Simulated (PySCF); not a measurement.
**Si3PH7O3: geometry relaxation**

Si3PH7O3, SMILES P[SiH]1O[SiH2]O[SiH2]O1, computed with PBE0-D3(BJ)/def2-SVP geometry optimisation, gas phase (PySCF 2.14.0).

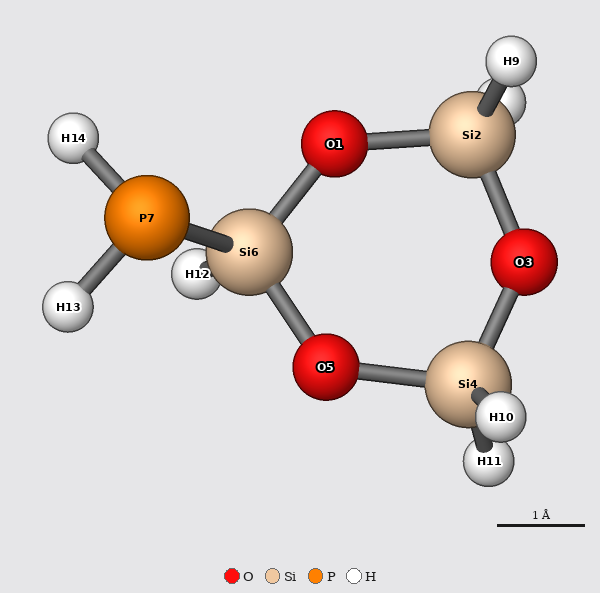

Figure 1. The structure as given in the input (ball-and-stick view, seen at a tilt; atoms are numbered from 1 in the order of the input). Bond lengths as drawn: H–P 1.40 Å, H–Si 1.43 to 1.48 Å, O–Si 1.60 to 1.66 Å and P–Si 2.21 Å.

Input
```
{"job": {"xc": "PBE0", "basis": "def2-SVP", "d3": "d3bj", "grid": 2, "kind": "geom", "shake": 0.01}, "charge": 0, "multiplicity": 1}
O     -0.044423     1.178794    -0.624273
Si     1.502765     1.384310    -0.264446
O      2.055032    -0.012267     0.327774
Si     1.380991    -1.427592     0.634396
O     -0.212509    -1.337294     0.171889
Si    -1.015061    -0.109403    -0.541137
P     -2.711537     0.402880     0.779263
H      2.221981     1.626161    -1.520657
H      1.566329     2.381813     0.820331
H      1.336517    -1.625019     2.087425
H      1.969096    -2.414488    -0.219801
H     -1.192953    -0.545071    -1.915013
H     -3.488502    -0.708810     0.440448
H     -3.374203     1.191379    -0.161791
```

The first line tells a small driver script what to run in PySCF; the rest is the geometry in Å.

Machine: 1 CPU thread, shared host.

Run as:
```bash
OMP_NUM_THREADS=1 python <driver script> task.json out
```

Log
```
step   0  E = -1438.67852639  max force = 0.031448
step   1  E = -1438.69667000  max force = 0.008504
step   2  E = -1438.69714628  max force = 0.002854
step   3  E = -1438.69725050  max force = 0.000937
step   4  E = -1438.69727753  max force = 0.000679
step   5  E = -1438.69730638  max force = 0.000531
step   6  E = -1438.69732794  max force = 0.000704
step   7  E = -1438.69736945  max force = 0.001009
step   8  E = -1438.69741620  max force = 0.000845
step   9  E = -1438.69745607  max force = 0.000646
step  10  E = -1438.69747287  max force = 0.000281
step  11  E = -1438.69747701  max force = 0.000210
optimisation converged
```

Trajectory as extended XYZ (Å, eV, eV/Å), 8 of the 12 frames kept, from step=0 to step=11
```
14
Properties=species:S:1:pos:R:3:forces:R:3 step=0 energy=-39148.43674
O    -0.0444    1.1788   -0.6243   -1.0990   1.1252  -0.4148
Si    1.5028    1.3843   -0.2645    1.1521   1.4319   0.0359
O     2.0550   -0.0123    0.3278    1.6171   0.4294   0.2485
Si    1.3810   -1.4276    0.6344   -1.5413  -1.0617   0.7370
O    -0.2125   -1.3373    0.1719    0.2447  -0.5743   0.4949
Si   -1.0151   -0.1094   -0.5411   -1.0158  -0.8259  -0.3273
P    -2.7115    0.4029    0.7793    0.1265   0.2324   0.7550
H     2.2220    1.6262   -1.5207    0.3200   0.4246  -0.1748
H     1.5663    2.3818    0.8203    0.2794   0.3743  -0.0621
H     1.3365   -1.6250    2.0874    0.3292  -0.3727   0.3364
H     1.9691   -2.4145   -0.2198    0.6851  -0.9671  -0.3248
H    -1.1929   -0.5451   -1.9150   -0.5741  -0.1242  -0.7246
H    -3.4885   -0.7088    0.4405   -0.2608  -0.6708  -0.0861
H    -3.3742    1.1914   -0.1618   -0.2632   0.5790  -0.4932
14
Properties=species:S:1:pos:R:3:forces:R:3 step=2 energy=-39148.94341
O    -0.0633    1.2072   -0.6330   -0.0374   0.0250  -0.0592
Si    1.5415    1.4325   -0.2620   -0.0188  -0.0767   0.0331
O     2.0991   -0.0097    0.3484    0.0887   0.0656   0.0008
Si    1.3781   -1.4713    0.6616   -0.1468   0.0028  -0.0112
O    -0.2142   -1.3510    0.1812    0.0593   0.0140  -0.0360
Si   -1.0612   -0.1227   -0.5597    0.0968  -0.0349   0.0439
P    -2.7855    0.4051    0.7707   -0.0716   0.0130   0.0320
H     2.2961    1.7682   -1.4967    0.0078   0.0186   0.0047
H     1.6669    2.4930    0.7695    0.0082   0.0162  -0.0120
H     1.4273   -1.7492    2.1195    0.0141  -0.0238  -0.0050
H     2.0512   -2.5316   -0.1312    0.0156  -0.0177   0.0156
H    -1.3979   -0.5433   -1.9467   -0.0474   0.0075   0.0149
H    -3.5300   -0.7618    0.4135    0.0140  -0.0074  -0.0091
H    -3.4148    1.2202   -0.2208    0.0175  -0.0023  -0.0125
14
Properties=species:S:1:pos:R:3:forces:R:3 step=3 energy=-39148.94625
O    -0.0648    1.2095   -0.6372    0.0093  -0.0200  -0.0348
Si    1.5406    1.4309   -0.2614    0.0125   0.0086   0.0067
O     2.1043   -0.0069    0.3536    0.0023   0.0214   0.0065
Si    1.3777   -1.4692    0.6615    0.0016  -0.0482   0.0050
O    -0.2109   -1.3497    0.1779    0.0364   0.0084  -0.0407
Si   -1.0611   -0.1209   -0.5549   -0.0226   0.0148   0.0350
P    -2.7920    0.4043    0.7739   -0.0014   0.0072   0.0245
H     2.2997    1.7701   -1.4930   -0.0047  -0.0031  -0.0021
H     1.6653    2.4998    0.7620   -0.0031  -0.0033   0.0053
H     1.4274   -1.7590    2.1171   -0.0005   0.0061   0.0019
H     2.0585   -2.5310   -0.1262   -0.0120   0.0156   0.0082
H    -1.4213   -0.5390   -1.9369   -0.0104   0.0009   0.0112
H    -3.5223   -0.7683    0.4074   -0.0039  -0.0051  -0.0133
H    -3.4077    1.2148   -0.2295   -0.0034  -0.0032  -0.0134
14
Properties=species:S:1:pos:R:3:forces:R:3 step=5 energy=-39148.94777
O    -0.0629    1.2055   -0.6512    0.0195  -0.0178  -0.0146
Si    1.5395    1.4318   -0.2613   -0.0028   0.0187   0.0002
O     2.1057    0.0005    0.3660   -0.0239  -0.0159   0.0108
Si    1.3821   -1.4677    0.6615    0.0273   0.0147   0.0130
O    -0.2007   -1.3500    0.1630   -0.0052  -0.0143  -0.0223
Si   -1.0634   -0.1204   -0.5525   -0.0216   0.0159   0.0162
P    -2.7930    0.4024    0.7823    0.0145  -0.0038  -0.0069
H     2.3061    1.7682   -1.4888   -0.0039  -0.0012  -0.0016
H     1.6505    2.5060    0.7583    0.0004  -0.0046   0.0038
H     1.4202   -1.7625    2.1166   -0.0005   0.0071   0.0008
H     2.0736   -2.5230   -0.1230   -0.0039  -0.0007  -0.0052
H    -1.4503   -0.5379   -1.9268    0.0042  -0.0012  -0.0018
H    -3.5129   -0.7734    0.4026   -0.0020   0.0016   0.0032
H    -3.4012    1.2060   -0.2323   -0.0022   0.0014   0.0043
14
Properties=species:S:1:pos:R:3:forces:R:3 step=6 energy=-39148.94836
O    -0.0611    1.2005   -0.6632    0.0131  -0.0055  -0.0120
Si    1.5374    1.4332   -0.2614   -0.0115   0.0080   0.0025
O     2.1027    0.0054    0.3748   -0.0162  -0.0198   0.0092
Si    1.3835   -1.4666    0.6619    0.0147   0.0362   0.0095
O    -0.1956   -1.3532    0.1507   -0.0152  -0.0223  -0.0127
Si   -1.0638   -0.1227   -0.5565   -0.0050   0.0079   0.0082
P    -2.7866    0.4006    0.7872    0.0113  -0.0061  -0.0146
H     2.3108    1.7678   -1.4850   -0.0008   0.0026   0.0001
H     1.6373    2.5094    0.7572    0.0030  -0.0011   0.0002
H     1.4116   -1.7617    2.1171    0.0013   0.0017   0.0001
H     2.0835   -2.5174   -0.1202    0.0015  -0.0075  -0.0047
H    -1.4621   -0.5399   -1.9276    0.0049  -0.0005  -0.0040
H    -3.5076   -0.7744    0.4060   -0.0005   0.0033   0.0088
H    -3.3965    1.2044   -0.2266   -0.0006   0.0031   0.0096
14
Properties=species:S:1:pos:R:3:forces:R:3 step=8 energy=-39148.95076
O    -0.0515    1.1741   -0.7298   -0.0143   0.0340  -0.0149
Si    1.5231    1.4396   -0.2625   -0.0143  -0.0254   0.0149
O     2.0786    0.0285    0.4185    0.0171  -0.0052  -0.0042
Si    1.3815   -1.4606    0.6637   -0.0248   0.0434  -0.0030
O    -0.1763   -1.3767    0.0843   -0.0197  -0.0277   0.0105
Si   -1.0609   -0.1404   -0.5914    0.0252  -0.0148  -0.0096
P    -2.7359    0.3922    0.8084   -0.0014  -0.0041  -0.0143
H     2.3386    1.7703   -1.4593    0.0061   0.0078   0.0039
H     1.5653    2.5269    0.7483    0.0054   0.0065  -0.0067
H     1.3564   -1.7605    2.1179    0.0037  -0.0110  -0.0010
H     2.1307   -2.4919   -0.0979    0.0101  -0.0129   0.0032
H    -1.5047   -0.5535   -1.9490    0.0026   0.0016  -0.0033
H    -3.4820   -0.7722    0.4433    0.0021   0.0041   0.0126
H    -3.3695    1.2095   -0.1799    0.0023   0.0037   0.0118
14
Properties=species:S:1:pos:R:3:forces:R:3 step=9 energy=-39148.95184
O    -0.0456    1.1609   -0.7691   -0.0182   0.0332  -0.0176
Si    1.5144    1.4414   -0.2636   -0.0007  -0.0243   0.0184
O     2.0618    0.0384    0.4408    0.0195   0.0073  -0.0113
Si    1.3753   -1.4584    0.6644   -0.0242   0.0152  -0.0025
O    -0.1689   -1.3912    0.0467   -0.0087  -0.0164   0.0104
Si   -1.0572   -0.1503   -0.6157    0.0171  -0.0148  -0.0066
P    -2.7005    0.3901    0.8187   -0.0024   0.0007  -0.0042
H     2.3565    1.7719   -1.4419    0.0048   0.0037   0.0028
H     1.5258    2.5353    0.7409    0.0020   0.0043  -0.0044
H     1.3198   -1.7627    2.1170    0.0015  -0.0084  -0.0006
H     2.1529   -2.4809   -0.0811    0.0062  -0.0061   0.0047
H    -1.5228   -0.5605   -1.9666    0.0006   0.0019  -0.0007
H    -3.4664   -0.7667    0.4720    0.0017   0.0019   0.0064
H    -3.3519    1.2182   -0.1482    0.0009   0.0018   0.0052
14
Properties=species:S:1:pos:R:3:forces:R:3 step=11 energy=-39148.95241
O    -0.0386    1.1545   -0.8014   -0.0019  -0.0015  -0.0079
Si    1.5111    1.4381   -0.2649    0.0081   0.0002   0.0083
O     2.0487    0.0387    0.4541    0.0017   0.0036  -0.0106
Si    1.3641   -1.4610    0.6647   -0.0023  -0.0108   0.0049
O    -0.1689   -1.4012    0.0187    0.0037   0.0042  -0.0020
Si   -1.0537   -0.1538   -0.6368   -0.0034   0.0002   0.0047
P    -2.6691    0.3973    0.8257    0.0009   0.0040   0.0025
H     2.3762    1.7683   -1.4265    0.0002  -0.0019  -0.0003
H     1.5020    2.5362    0.7351   -0.0015  -0.0018   0.0014
H     1.2847   -1.7684    2.1156   -0.0019   0.0010   0.0002
H     2.1607   -2.4808   -0.0649   -0.0017   0.0016   0.0008
H    -1.5353   -0.5611   -1.9824   -0.0007   0.0016   0.0007
H    -3.4518   -0.7539    0.5003    0.0001  -0.0002  -0.0008
H    -3.3368    1.2328   -0.1228   -0.0012  -0.0003  -0.0019
```

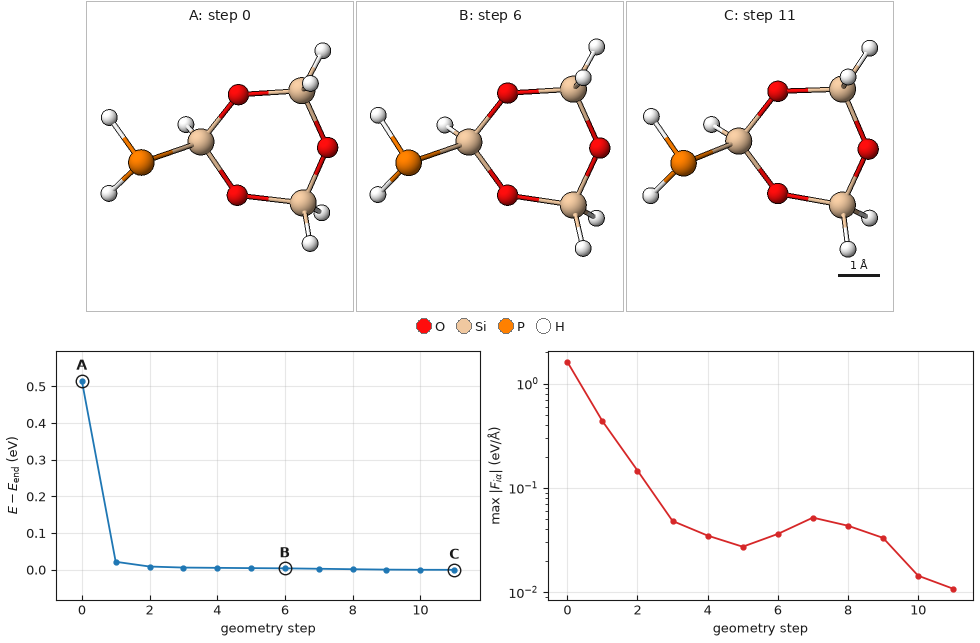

Figure 2. Frames of the relaxation (ball-and-stick view, seen at a tilt) above the curves, on which the letters mark them (steps are counted from 0).

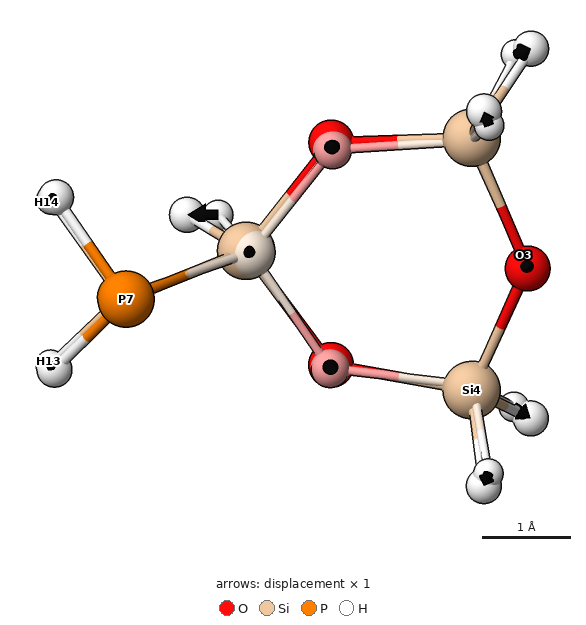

Figure 3. Start (faint) and end (solid) with the displacements as black arrows, at true length (ball-and-stick view, seen at a tilt). The two geometries are laid on each other by the best rigid fit. The largest move after the best rigid fit is that of H12, 0.36 Å. By element the largest moves are H 0.36 Å, O 0.18 Å, Si 0.11 Å, P 0.07 Å. Among the contacts that change: O1–Si2 1.602 → 1.664 Å, Si4–H11 1.432 → 1.486 Å, O1–Si6 1.615 → 1.664 Å, Si2–O3 1.614 → 1.663 Å. Among the angles that change: H10–Si4–H11 120.7° → 111.5°, H8–Si2–H9 119.8° → 111.4°, P7–Si6–H12 122.7° → 115.1°. Over 11 geometry steps the energy falls by 0.516 eV. Largest force component: 1.6 eV/Å at the start, 0.011 eV/Å at the end. (Atoms are counted from 1 in the order of the input.)

Key numbers

- outcome: converged
- total energy: −1438.697477 hartree
- dipole moment: 0.68 D
- point group: Cs
- wall time: 4.2 min
- peak memory: 0.78 GiB

Hardware used: one thread of Arm Neoverse N1. The machine was shared with other jobs.
